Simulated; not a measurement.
GaH₃O and related structures: several calculations on one system

**1. Relaxation**

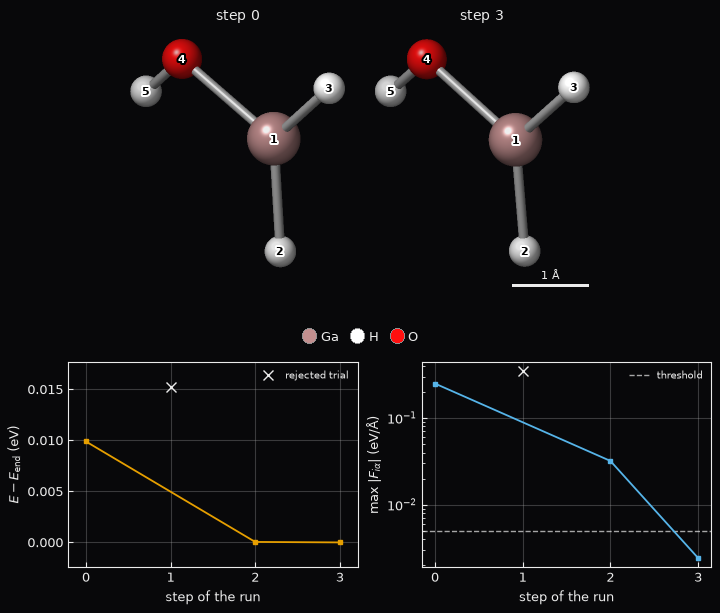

First and last geometry of a relaxation of GaH3O, with the history of the run. The picture is a ball-and-stick view, seen from a free direction.

It is one of the separated products of a reaction.

The calculation used RKS PBE0-D4/def2-TZVP. Settings: force threshold 0.005 eV/Å; at most 200 steps.

### Read the history and describe the run.

It converged. The energy falls by 0.010 eV in 2 accepted moves (3 points after the start). Largest force component: 0.25 eV/Å at the start, 0.0024 eV/Å at the end. The line search rejected the trial step at point 1 of the run, counted from 0. Ga1 moves most after the best rigid fit: 0.046 Å. Largest moves by element: Ga 0.046 Å, H 0.021 Å, O 0.010 Å. Some distances before and after: Ga1–O4 1.794 → 1.788 Å.

**2. Relaxation**

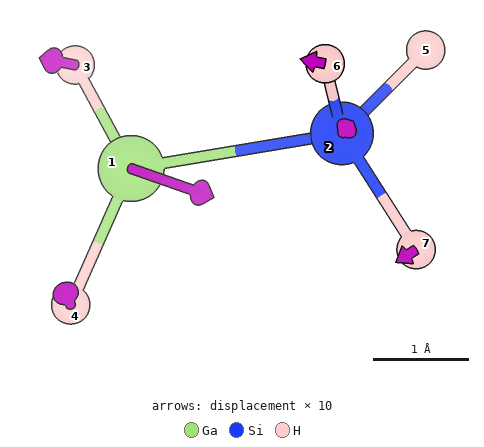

A relaxation of GaSiH5. The starting structure is drawn; purple arrows show the displacements, magnified 10 times. The two geometries are superimposed by the best rigid fit.

The picture is a ball-and-stick view, seen at a tilt.

All numbers below come from RKS PBE0-D4/def2-TZVP.

The input:
```yaml
crystal:
  periodic: [false, false, false]
  atoms:
    - {symbol: Ga, position_ang: [-0.264937, -1.169837, -0.260314]}
    - {symbol: Si, position_ang: [1.277327, 0.651619, -0.685236]}
    - {symbol: H, position_ang: [-1.541536, -1.286225, -1.184958]}
    - {symbol: H, position_ang: [0.191616, -2.421363, 0.571018]}
    - {symbol: H, position_ang: [1.261613, 1.184805, -2.077357]}
    - {symbol: H, position_ang: [0.840844, 1.803672, 0.183122]}
    - {symbol: H, position_ang: [2.700386, 0.401026, -0.321081]}
basis:
  gaussian: {orbitals: def2-TZVP}
hamiltonian: {xc: pbe0, dispersion: d4}
relax: {f_tol: 0.005, max_steps: 200}
```

Run as
```bash
dft run in.yaml --threads 4 --pin off --events-out ev --progress --plain --max-ram 9574MiB
```

Atoms of which element are displaced furthest, and by how much?

Answer. Gallium: up to 0.14 Å, against 0.06 Å for hydrogen.

What happened in the run?

Answer. The energy falls by 8.50 kJ/mol in 4 accepted moves (5 points after the start). Largest force component: 0.77 eV/Å at the start, 0.0013 eV/Å at the end. The line search rejected the trial step at point 4 of the run, counted from 0. The largest move after the best rigid fit is that of Ga1, 0.14 Å. By element the largest moves are Ga 0.14 Å, H 0.06 Å, Si 0.03 Å. Near-neighbour distances that change, for instance: Si2–H6 1.507 → 1.492 Å, Ga1–Si2 2.424 → 2.414 Å, Ga1–H3 1.581 → 1.573 Å. Bond angles that change, for instance: Ga1–Si2–H5 115.2° → 111.8°, Ga1–Si2–H7 116.0° → 112.9°, Si2–Ga1–H3 117.8° → 120.4°.

**3. Reaction**

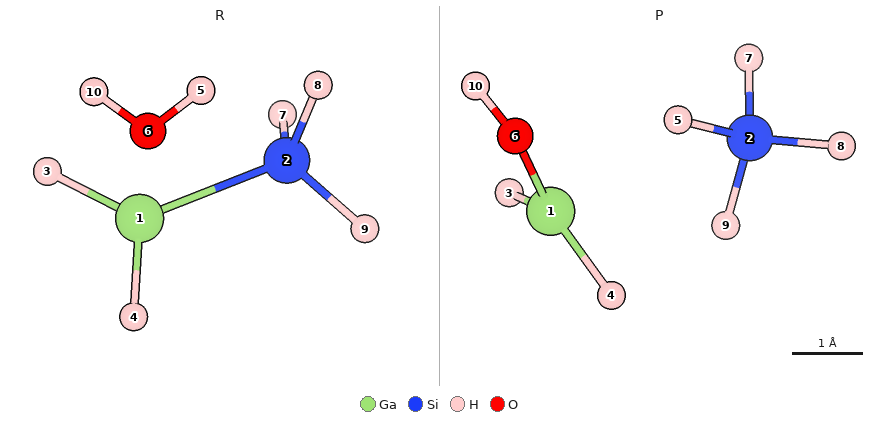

Reactant (R) and product (P) of one elementary step of GaSiH₇O. The picture is a ball-and-stick view, seen at a tilt.

Stationary points at PBE0-D4/def2-TZVP, single-point energies with CCSD(T)/CBS, SPW92 (LDA), B2PLYP, BLYP-D4 (def2-TZVPP where no basis is named). The energies are electronic, without zero-point or thermal terms, and both ends are the relaxed geometries reached downhill from the saddle, with any fragments still in contact. CCSD(T)/CBS stands for a frozen-core estimate: MP2 correlation extrapolated from def2-TZVPP and def2-QZVPP, CCSD(T) minus MP2 from the smaller set.

> What is the transition state like, and how high is the barrier?

Counted by bonded pieces, R holds GaSiH₅ + H₂O and P holds GaH₃O + SiH₄. From R over the saddle to P, bonds form: Ga1–O6 (2.20 → 1.96 → 1.79 Å), Si2–H5 (2.99 → 1.83 → 1.50 Å). Bonds break: Ga1–Si2 (2.42 → 2.70 → 3.38 Å), H5–O6 (0.96 → 1.32 → 2.93 Å). The saddle has one imaginary mode, 1315i cm⁻¹. The end P keeps a soft imaginary mode of 56i cm⁻¹, so it isn't quite a minimum. With CCSD(T)/CBS the barrier is 31.2 kcal/mol from R and 32.2 kcal/mol from P, and P lies 0.9 kcal/mol below R.

```csv
level,barrier from R (kcal/mol),barrier from P (kcal/mol),P less R (kcal/mol)
CCSD(T)/CBS,31.2,32.2,−0.9
SPW92 (LDA),21.5,16.8,4.7
B2PLYP,30.4,33.1,−2.7
BLYP-D4,26.3,29.1,−2.8
```

Against CCSD(T)/CBS, B2PLYP comes closest on the barrier from R (−0.8 kcal/mol) and SPW92 (LDA) misses most (−9.8 kcal/mol).

The saddle point in the same view, with dashed sticks for the bonds that form or break:

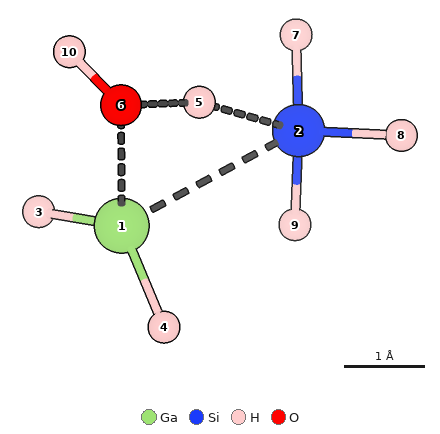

Time and hardware: 14 of the runs behind this (inputs of 5 to 10 atoms) took 1.7 s to 2.8 min of wall time each (median 6.3 s), on 4 threads of Intel Xeon at 2.5 GHz. For example: BLYP-D4/def2-TZVPP (3 runs, 10 atoms), 2.5 to 2.8 s each; PBE0-D4/def2-TZVP relaxation (2 runs, 5 to 7 atoms), 6 to 16 s each; PBE0-D4/def2-TZVP vibrational analysis (3 runs, 10 atoms), 2.8 min each. The times give a sense of scale, and aren't a controlled comparison. The hosts were shared, and the program was a development build.
